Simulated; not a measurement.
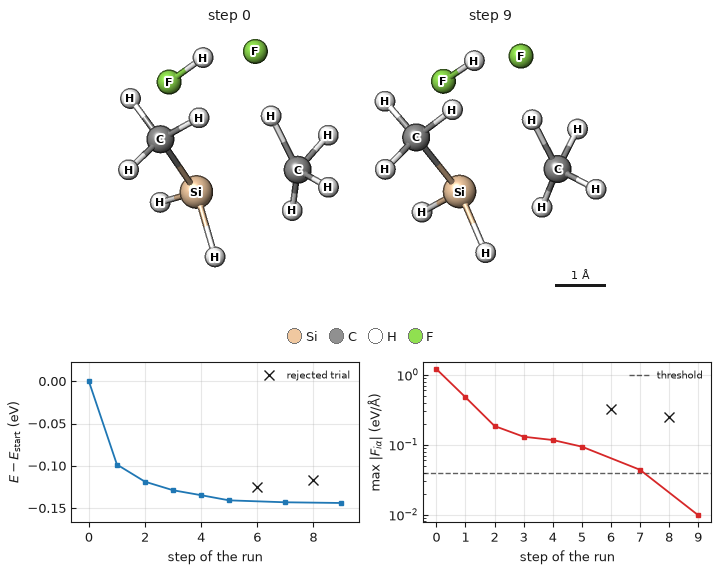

First and last geometry of a constrained relaxation of C2H10F2Si, with the history of the run. The picture is a ball-and-stick view, seen at a tilt.

The reaction that was planned forms Si1–F7, H6–F9, C2–H8 and breaks Si1–C2, H6–F7, H8–F9 (atoms numbered from 1 in input order).

All numbers below come from an electronic-structure code, RKS PBE0-D4/def2-SVP.

Input
```yaml
crystal:
  periodic: [false, false, false]
  atoms:
    - {symbol: Si, position_ang: [-0.822700, 0.308500, -0.600700]}
    - {symbol: C, position_ang: [0.362300, -1.484900, -0.737800]}
    - {symbol: H, position_ang: [-2.073200, -0.413500, -0.899600]}
    - {symbol: H, position_ang: [-0.448700, 1.130000, -1.734700]}
    - {symbol: C, position_ang: [-0.994300, 1.051500, 1.125200]}
    - {symbol: H, position_ang: [1.764300, 0.871900, 0.361400]}
    - {symbol: F, position_ang: [1.536500, 1.497100, -0.394700]}
    - {symbol: H, position_ang: [0.860800, -0.781900, 0.172300]}
    - {symbol: F, position_ang: [1.643400, -0.226800, 1.124000]}
    - {symbol: H, position_ang: [1.402200, -1.848400, -0.791200]}
    - {symbol: H, position_ang: [-0.231500, -2.267100, -0.271200]}
    - {symbol: H, position_ang: [0.117900, -1.461600, -1.800200]}
    - {symbol: H, position_ang: [-1.995800, 1.452200, 1.251100]}
    - {symbol: H, position_ang: [-0.291500, 1.860600, 1.291400]}
    - {symbol: H, position_ang: [-0.829800, 0.312400, 1.904700]}
basis:
  gaussian: {orbitals: def2-SVP}
hamiltonian: {xc: pbe0, dispersion: d4}
relax: {f_tol: 0.04, max_steps: 150, escape_saddle: false, constraints: [{distance: [0, 6]}, {distance: [5, 8]}, {distance: [1, 7]}, {distance: [0, 1]}, {distance: [5, 6]}, {distance: [7, 8]}]}
```

Run as
```bash
dft run in.yaml --threads 8 --pin off --events-out ev --progress --plain --max-ram 19148MiB
```

Q: Read the history and describe the run.

A: It converged. The energy falls by 0.144 eV in 7 accepted moves (9 points after the start). The largest force component left free by the constraints goes from 1.2 to 0.0098 eV/Å. The line search rejected the trial steps at points 6, 8 of the run, counted from 0. The largest move after the best rigid fit is that of F9, 0.32 Å. Largest moves by element: F 0.32 Å, H 0.30 Å, C 0.13 Å, Si 0.11 Å. Some distances before and after: Si1–H8 2.150 → 2.057 Å, Si1–C5 1.887 → 1.854 Å, Si1–H4 1.449 → 1.481 Å, Si1–H3 1.475 → 1.494 Å. Among the angles between lasting bonds that change: H10–C2–H11 107.4° → 111.4°, H8–C2–H12 141.7° → 137.7°, H4–Si1–C5 121.1° → 117.6°. The run took 31 s on 8 threads of Intel Xeon @ 2.50GHz, with other jobs on the host.
